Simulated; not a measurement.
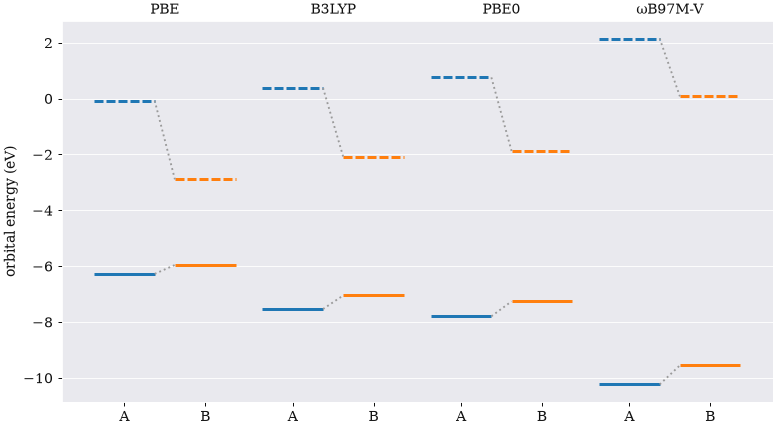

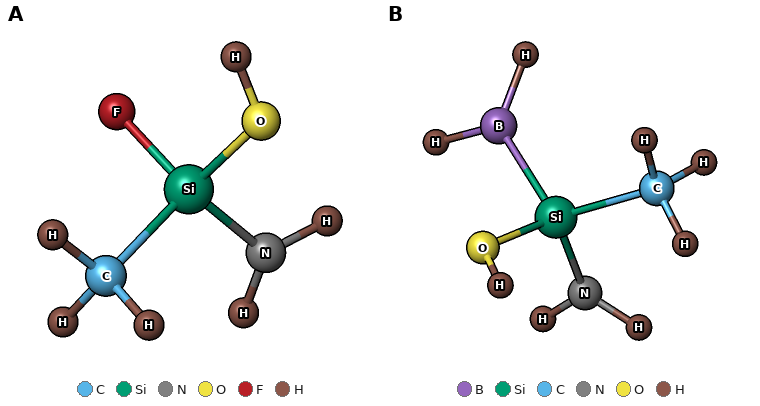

One change: A, CH₆FNOSi (SMILES C[Si@](N)(O)F), becomes B, CH₈BNOSi (SMILES B[Si@](C)(N)O). F on Si is replaced by BH₂. HOMO (solid) and LUMO (dashed) computed in def2-TZVPP at PBE0-D4/def2-TZVP geometries, both minima by their frequencies, gas phase. Empty levels above zero depend strongly on the basis.

Question: What does the change do to HOMO and LUMO?

Answer: PBE: the HOMO rises by 0.32 eV, the LUMO falls by 2.81 eV, and the separation goes from 6.20 to 3.07 eV. B3LYP: the HOMO rises by 0.49 eV, the LUMO falls by 2.46 eV, and the separation goes from 7.92 to 4.96 eV. PBE0: the HOMO rises by 0.54 eV, the LUMO falls by 2.63 eV, and the separation goes from 8.55 to 5.38 eV. ωB97M-V: the HOMO rises by 0.68 eV, the LUMO falls by 2.07 eV, and the separation goes from 12.39 to 9.63 eV.

Question: Do the functionals agree on the effect?

Answer: They agree on the direction for both levels; the HOMO shift lies between 0.32 and 0.68 eV and the LUMO shift between −2.81 and −2.07 eV, while the separations themselves differ by up to 6.6 eV between functionals.
